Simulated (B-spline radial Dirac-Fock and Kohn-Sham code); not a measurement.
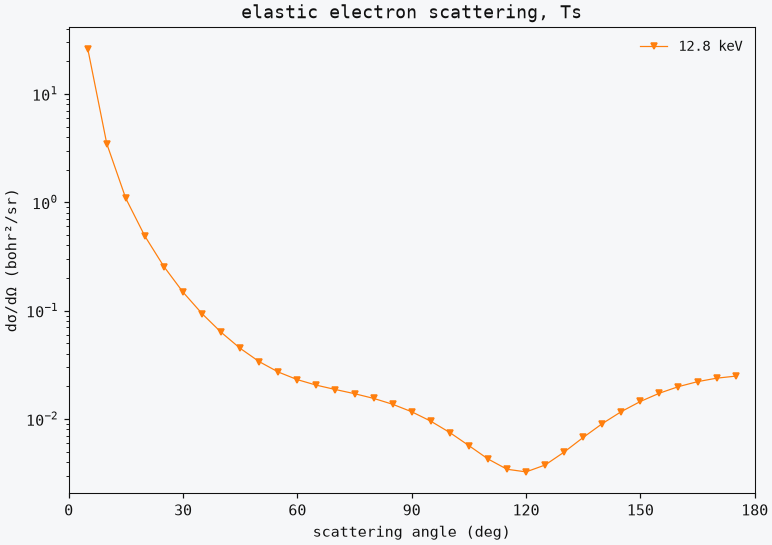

**Figure.** Differential cross section for elastic electron scattering against angle at 12.8 keV, computed at the marked angles. System: the tennessine atom. Computed with a radial B-spline solver: Dirac partial waves in the static Dirac–Fock field with Furness–McCarthy exchange, no polarisation or absorption.

What can be read from it?

At 12.8 keV the cross section is 26.2 bohr²/sr at 5°, 0.012 at 90° and 0.025 at 175°, with a minimum near 120°; the integral is 4.08 bohr².
